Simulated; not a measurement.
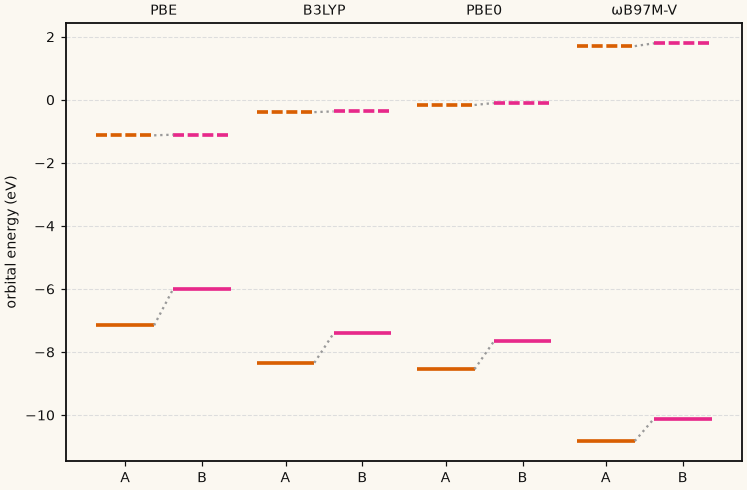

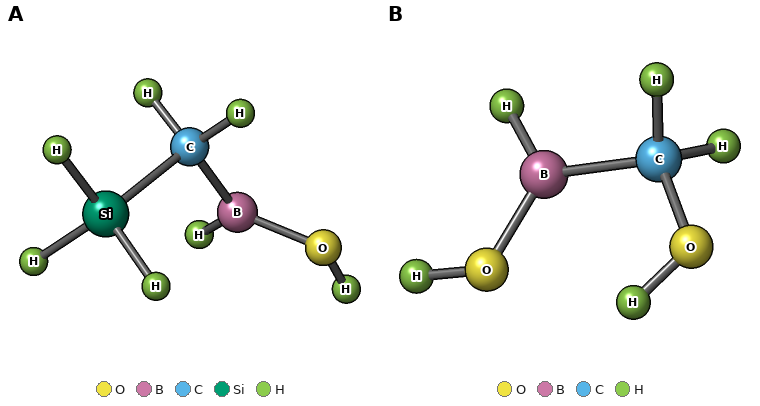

One change: A, CH₇BOSi (SMILES OBC[SiH3]), becomes B, CH₅BO₂ (SMILES OBCO). SiH₃ on C is replaced by OH. HOMO (solid) and LUMO (dashed) computed in def2-TZVPP at PBE0-D4/def2-TZVP geometries, both minima by their frequencies, gas phase. Empty levels above zero depend strongly on the basis.

Q: What does the change do to HOMO and LUMO?

A: PBE: the HOMO rises by 1.17 eV, the LUMO rises by 0.02 eV, and the separation goes from 6.03 to 4.88 eV. B3LYP: the HOMO rises by 0.94 eV, the LUMO rises by 0.02 eV, and the separation goes from 7.95 to 7.04 eV. PBE0: the HOMO rises by 0.88 eV, the LUMO rises by 0.06 eV, and the separation goes from 8.38 to 7.56 eV. ωB97M-V: the HOMO rises by 0.71 eV, the LUMO rises by 0.09 eV, and the separation goes from 12.53 to 11.91 eV.

Q: Do the functionals agree on the effect?

A: They agree on the direction for both levels; the HOMO shift lies between 0.71 and 1.17 eV and the LUMO shift between 0.02 and 0.09 eV, while the separations themselves differ by up to 7.0 eV between functionals.

Caveats: one conformer of each flexible molecule.
